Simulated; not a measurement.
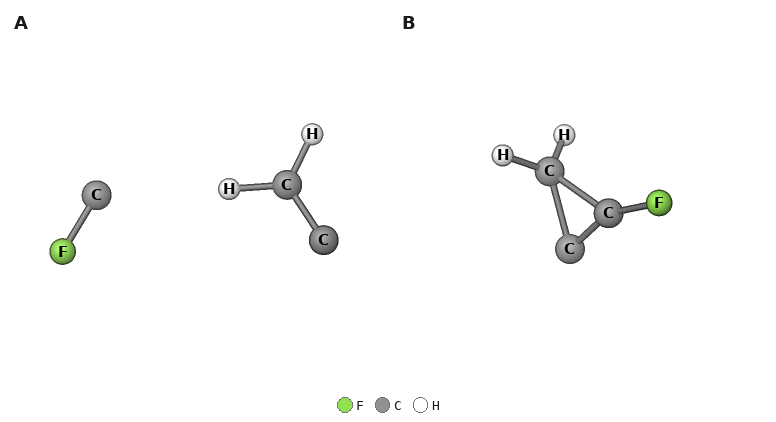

2 stationary structures of one formula. Charge 0, doublet. Geometries: PBE0-D4/def2-TZVP. Electronic energies: UHF-CCSD(T) (frozen core)/def2-TZVPP, without zero-point energy. No frequency run is at hand to confirm each as a minimum.

> Which structure is the most stable?

B is lowest (Cs); A lies 3.006 eV above it (Cs).

The determinant isn't a pure spin state (⟨S²⟩ up to 0.90).

Of two timed runs behind this (CCSD(T)/def2-TZVPP; inputs of 6 atoms), the shorter needed 91 s of wall time and the longer 1.8 min, on 2 threads of Arm Neoverse V2. The hosts were shared with other jobs. The program was a development build.
